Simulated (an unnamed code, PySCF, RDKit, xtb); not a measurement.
**Solving BGeSiH2F, step by step**

Only the formula BGeSiH2F is given. Aim: find the structure of lowest free energy at 298.15 K, then its properties.

The funnel: GFN2-xTB relaxations, single points with a density functional, relaxations at B3LYP-D3(BJ)/def2-SVP, harmonic vibrations, and a last energy at a higher level. All values are calculated.

7 further runs of the same task are left out: 7 set aside as unsound or not needed.

### 1 Possible bonding patterns

A program enumerates the bonding patterns with one Lewis structure each (two rings at most, one unusual centre or charged pair), with their diastereomers. O–O, O–halogen and N–halogen bonds and N–N–N chains are not drawn. That gives 73 candidates.

c007 F[B]1[SiH2][Ge]1 (triplet); c009 [BH]=[Ge]([F])[SiH]; c015 F[SiH2][B]=[Ge] (triplet); c049 B[Si](F)=[Ge]; c058 FB[SiH]=[Ge]; c062 F[B@@H-]1[SiH]=[Ge+]1; c069 B#[SiH-][GeH+][F]; c088 F[Si]1=[GeH][BH]1; c116 F/B=[SiH]/[GeH] (triplet); c125 F/[B]=[GeH]/[SiH]; c129 B#[Si][GeH2][F]; c133 F/[SiH]=[B]\[GeH] (triplet); c138 F[B]1[Si][GeH2]1 (triplet); c147 [BH]=[GeH][Si]F (triplet); c172 B#[Si-](F)[GeH2+]; c202 F[Si][B]=[GeH2]; c207 [F][Ge@@H]1[BH][Si]1 (triplet); c208 F[B]1[SiH2][Ge]1; c210 [F][Ge]1=[SiH][BH]1; c247 B=[Si]=[GeH][F]; c264 F[B]1[Si][GeH2]1; c282 F[B]1[SiH]=[GeH]1; c293 F/[B]=[GeH]/[SiH] (triplet); c303 F/[SiH]=[B]\[GeH]; c304 B=[Si](F)[GeH] (triplet); c318 [F][Ge]1=[Si+][BH2-]1; c329 FB[SiH]=[Ge] (triplet); c344 [F][Ge][B]=[SiH2]; c358 FB=[Si]=[GeH2]; c363 F[B]=[Ge]=[SiH2]; c393 F[BH][GeH]=[Si] (triplet); c402 F[Si@@H]1[BH][Ge]1; c403 [F][GeH2][B]=[Si]; c443 [B]#[GeH-][SiH+]F; c462 [BH]=[Ge]([F])[SiH] (triplet); c471 [F]/[GeH]=[B]\[SiH] (triplet); c487 B[Si](F)=[Ge] (triplet); c503 [F][Ge@@H]1[B]=[SiH]1; c507 F[BH][Ge]#[SiH]; c512 F[Si][B]=[GeH2] (triplet); and 33 more.

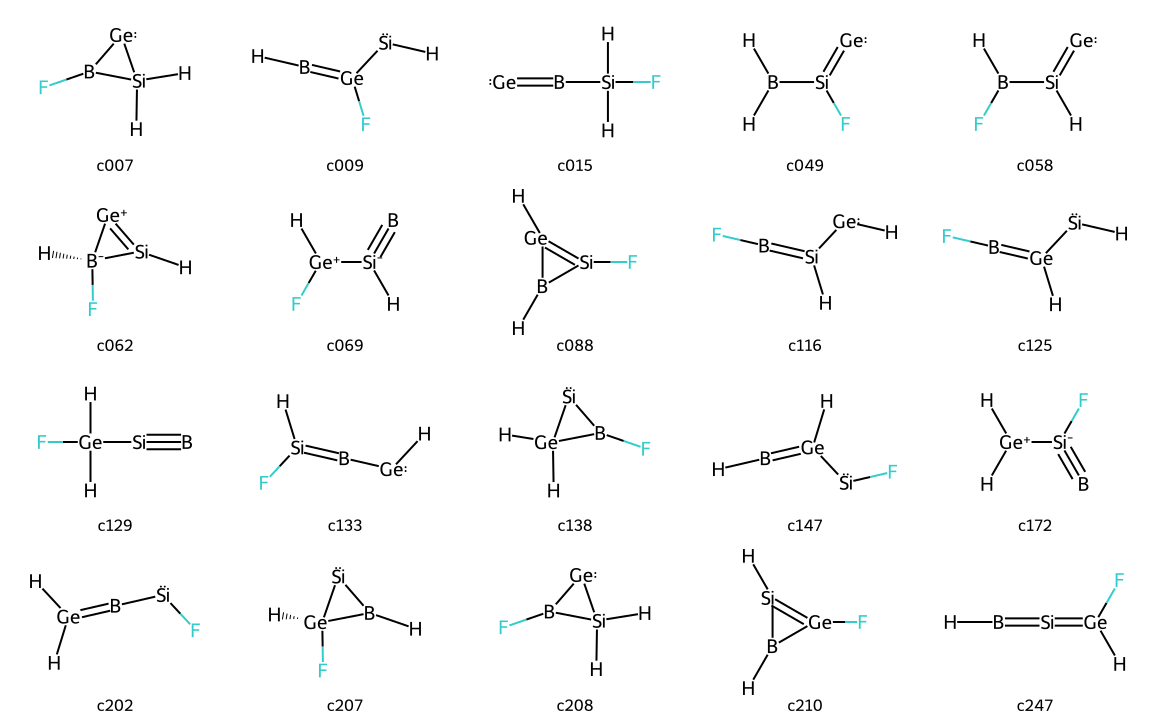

Structural formulas of the candidates (the first 20).

Candidates are built by distance geometry, with a force field where one applies, in up to four conformers (letters a to d). 10 starts with atoms placed at random are added, to find patterns that the rules miss.

### 2 First filter: tight binding

All 83 starts are relaxed the same way. One of them, c208a (enumerated, embedded by distance geometry and UFF), in full:

start.xyz reads:

```xyz
6
c208a
B     -2.180232     0.506735    -0.304385
F     -3.436018     1.053437    -0.664122
Ge    -0.031229     0.500423    -0.596143
Si    -1.087064    -0.719213     0.831919
H     -1.318256    -2.098805     0.434047
H     -1.022264    -0.284979     2.231595
```

Command:

```sh
$ xtb start.xyz --gfn 2 --opt
```

What it wrote, shortened:

```text
* xtb version 6.7.1
[...]
          :  # basis functions                  30          :
[...]
          :  # electrons                        20          :
[...]
          :  Hamiltonian                  GFN2-xTB          :
[...]
          :  net charge                          0          :
          :  unpaired electrons                  0          :
[...]
   *** convergence criteria satisfied after 26 iterations ***
[...]
   *** GEOMETRY OPTIMIZATION CONVERGED AFTER 35 ITERATIONS ***
[...]
   *** convergence criteria satisfied after 3 iterations ***
[...]
         ::                     SUMMARY                     ::
         :::::::::::::::::::::::::::::::::::::::::::::::::::::
         :: total energy             -10.608438777934 Eh    ::
         :: gradient norm              0.000814400841 Eh/a0 ::
         :: HOMO-LUMO gap              2.166150717967 eV    ::
         ::.................................................::
         :: SCC energy               -10.663375950967 Eh    ::
         :: -> isotropic ES            0.034156279647 Eh    ::
         :: -> anisotropic ES         -0.000547466851 Eh    ::
         :: -> anisotropic XC         -0.007523025896 Eh    ::
         :: -> dispersion             -0.003571072514 Eh    ::
         :: repulsion energy           0.054937173033 Eh    ::
         :: add. restraining           0.000000000000 Eh    ::
         :: total charge              -0.000000000000 e     ::
         :::::::::::::::::::::::::::::::::::::::::::::::::::::
[...]
        10        2.0000           -0.3165553              -8.6139 (HOMO)
        11                         -0.2369507              -6.4478 (LUMO)
[...]
          | TOTAL ENERGY              -10.608438777934 Eh   |
          | GRADIENT NORM               0.000814400841 Eh/α |
          | HOMO-LUMO GAP               2.166150717967 eV   |
           -------------------------------------------------
[...]
```

Hardware: 2 threads of Intel Xeon Platinum 8488C (Sapphire Rapids), shared host.

### 3 Distinct minima at GFN2-xTB

78 of the 83 relaxations converged; 14 ended on a minimum already found. 64 distinct structures remain, the lowest 22 here:

| label | start | SMILES after | spin | energy (kcal/mol) | note |
| --- | --- | --- | --- | --- | --- |
| c793a | drawn | [BH2][Si][Ge][F] ‡ | singlet | 0.0 | bonds changed |
| c776a | drawn | [F][SiH][BH][Ge] ‡ | singlet | 13.2 | bonds changed |
| c402a | drawn | [F][SiH][BH][Ge] ‡ | singlet | 13.2 | bonds changed |
| c666a | drawn | [BH2][Ge][Si][F] ‡ | singlet | 15.0 | bonds changed |
| c288 | random | [F][Ge][BH][SiH] ‡ | singlet | 15.3 |  |
| c471a | drawn | [BH2][Si][Ge][F] ‡ | triplet | 16.4 | bonds changed |
| c443a | drawn | [F][SiH][BH][Ge] ‡ | singlet | 16.4 | bonds changed |
| c406 | random and drawn | [F][BH][Si][GeH] ‡ | singlet | 17.6 |  |
| c062a | drawn | FB[SiH]=[Ge] | singlet | 20.9 | bonds changed |
| c303a | drawn | [F][Si][BH2][Ge] ‡ | singlet | 21.7 | bonds changed |
| c507a | drawn | F[BH][Ge]#[SiH] | singlet | 21.8 |  |
| c318a | drawn | [BH2][Ge]([F])[Si] ‡ | singlet | 23.2 | bonds changed |
| c344a | drawn | [F][Ge][BH][SiH] ‡ | singlet | 23.4 | bonds changed |
| c125a | drawn | F[BH][Ge]#[SiH] | singlet | 23.4 | bonds changed |
| c058a | drawn | FB[SiH]=[Ge] | singlet | 24.1 |  |
| c934a | drawn | [F][Si]1[BH2][Ge]1 ‡ | singlet | 25.8 |  |
| c892a | drawn | [F][BH][Ge][SiH] ‡ | singlet | 26.2 | bonds changed |
| c208a | drawn | F[B]1[SiH2][Ge]1 | singlet | 28.6 |  |
| c888a | drawn | [F][BH][GeH][Si] ‡ | singlet | 28.8 |  |
| c487a | drawn | B[Si](F)=[Ge] | triplet | 29.3 |  |
| c841 | random | [F][Si][BH][GeH] ‡ | singlet | 30.9 |  |
| c338 | random | [F][Si][BH][GeH] ‡ | singlet | 31.0 |  |

‡ marks the bonded skeleton alone, with all bonds drawn single: no Lewis structure was assigned that passes a check against the bond lengths.

GFN2-xTB has no spin polarisation, so it can't rank spin states and is rough for open shells.

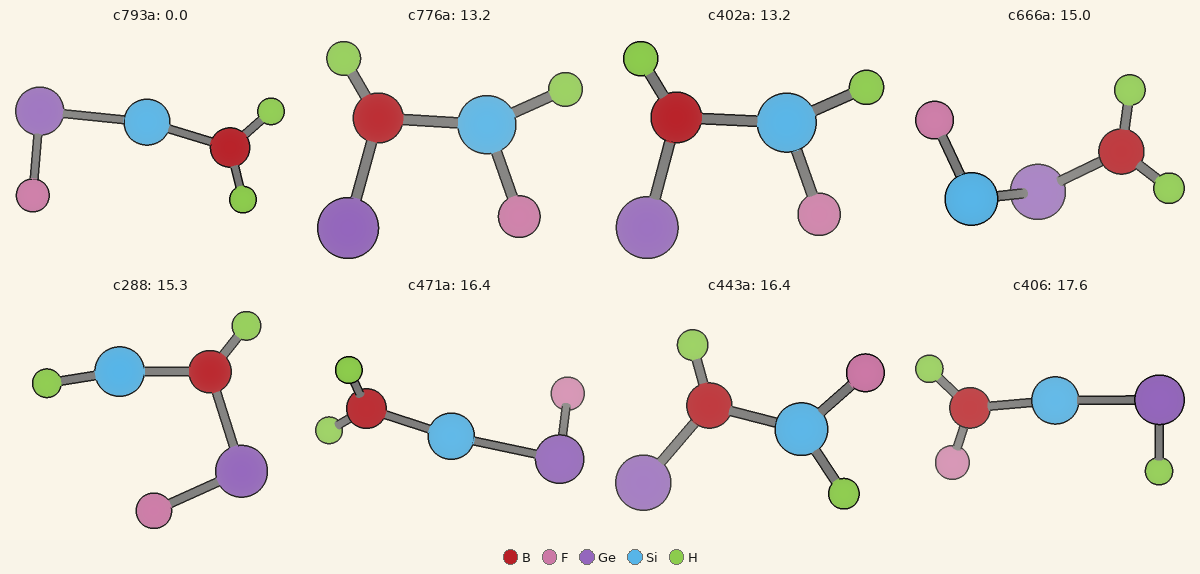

The 8 lowest minima that did not fall apart, with their GFN2-xTB energies in kcal/mol.

### 4 Screening with a density functional

A choice of the minima (the low ones first, few conformers of a pattern, up to a cap) and the lowest that fell apart get a single point at r2SCAN-D4/def2-SVP on the tight-binding geometry, and one at HF/STO-3G for comparison. The lowest singlets are also tried as triplets at the same geometry (label ending in t). Within 30 kcal/mol but not screened, among others: c443a, c892a, c888a, c487a. The first, c793a:

input.yaml reads:

```yaml
crystal:
  periodic: [false, false, false]
  atoms:
    - {symbol: B, position_ang: [-0.143203, -0.231613, -0.280508]}
    - {symbol: F, position_ang: [-4.451279, -0.113399, 0.407599]}
    - {symbol: Ge, position_ang: [-3.622290, -0.057380, 2.079696]}
    - {symbol: Si, position_ang: [-1.586410, -0.251760, 0.921710]}
    - {symbol: H, position_ang: [-0.312948, -0.195992, -1.441784]}
    - {symbol: H, position_ang: [0.964264, -0.246086, 0.112650]}
basis:
  gaussian: {orbitals: def2-SVP}
hamiltonian: {xc: r2scan, dispersion: d4}
scf: {lower_state_search: off}
```

Command:

```sh
$ dft run input.yaml --threads 2 --pin off --max-ram 4350MiB --events-out events.jsonl --progress --plain --runs-dir runs
```

What it wrote, shortened:

```text
Warning: RAYON_NUM_THREADS=2 ignored (pool sized by the plan → 2); use --threads N
Functional definition: r2SCAN
  name "r2SCAN"
[...]
965 factors; their error is unknown
[...]
mean field -67804.61025521 eV, -2491.7734672635 hartree, gradient 8.4e-6 eV, S^2 0.000000; 0 other end points of the search recorded, 0 dependent functions left out
reference -67804.61026483 eV, -2491.7734676170 hartree; 31, 31 occupied and 57, 57 virtual orbitals, 965 factors
Total energy: -67804.64153878 eV, -2491.7746169134 hartree
Checks for a lower state left out: stability, starts, cluster_reference, orbital_swaps, neighbouring_geometries, increment
```

It took 0.91 s on 2 threads of Intel Xeon Platinum 8488C (Sapphire Rapids), shared host.

Relative energies in kcal/mol, each column from its lowest structure that stays in one piece:

| label | SMILES | spin | GFN2-xTB | HF/STO-3G | r2SCAN-D4/def2-SVP |
| --- | --- | --- | --- | --- | --- |
| c208a | F[B]1[SiH2][Ge]1 | singlet | 28.6 | 4.8 | 0.0 |
| c058a | FB[SiH]=[Ge] | singlet | 24.1 | 0.0 | 6.4 |
| c062a | FB[SiH]=[Ge] | singlet | 20.9 | 5.9 | 7.6 |
| c776a | [F][SiH][BH][Ge] ‡ | singlet | 13.2 | 38.2 | 10.4 |
| c402a | [F][SiH][BH][Ge] ‡ | singlet | 13.2 | 38.3 | 10.4 |
| c406 | [F][BH][Si][GeH] ‡ | singlet | 17.6 | 18.1 | 18.6 |
| c125a | F[BH][Ge]#[SiH] | singlet | 23.4 | 27.3 | 21.7 |
| c058at | FB[SiH]=[Ge] | triplet | – | – | 22.4 |
| c666a | [BH2][Ge][Si][F] ‡ | singlet | 15.0 | 6.7 | 22.7 |
| c507a | F[BH][Ge]#[SiH] | singlet | 21.8 | 26.9 | 23.0 |
| c826a | [F][B]1[Si][Ge]1.[H][H] ‡ | singlet | 80.3 | 56.0 | 25.8 |
| c303a | [F][Si][BH2][Ge] ‡ | singlet | 21.7 | 28.5 | 25.8 |
| c934a | [F][Si]1[BH2][Ge]1 ‡ | singlet | 25.8 | 49.9 | 34.4 |
| c793a | [BH2][Si][Ge][F] ‡ | singlet | 0.0 | 48.3 | 36.5 |
| c471a | [BH2][Si][Ge][F] ‡ | triplet | 16.4 | 42.4 | 39.9 |
| c288 | [F][Ge][BH][SiH] ‡ | singlet | 15.3 | 80.5 | 42.5 |
| c318a | [BH2][Ge]([F])[Si] ‡ | singlet | 23.2 | 58.4 | 49.5 |
| c344a | [F][Ge][BH][SiH] ‡ | singlet | 23.4 | 82.8 | 49.9 |
| c208at | F[B]1[SiH2][Ge]1 | triplet | – | – | 54.6 |

‡ marks the bonded skeleton alone, with all bonds drawn single: no Lewis structure was assigned that passes a check against the bond lengths.

Measured from c208a, GFN2-xTB misplaces c793a by 65 kcal/mol against r2SCAN-D4/def2-SVP, so minima dropped on its energies alone could hide the lowest isomer.

(Part 1 of 3 ends here.)
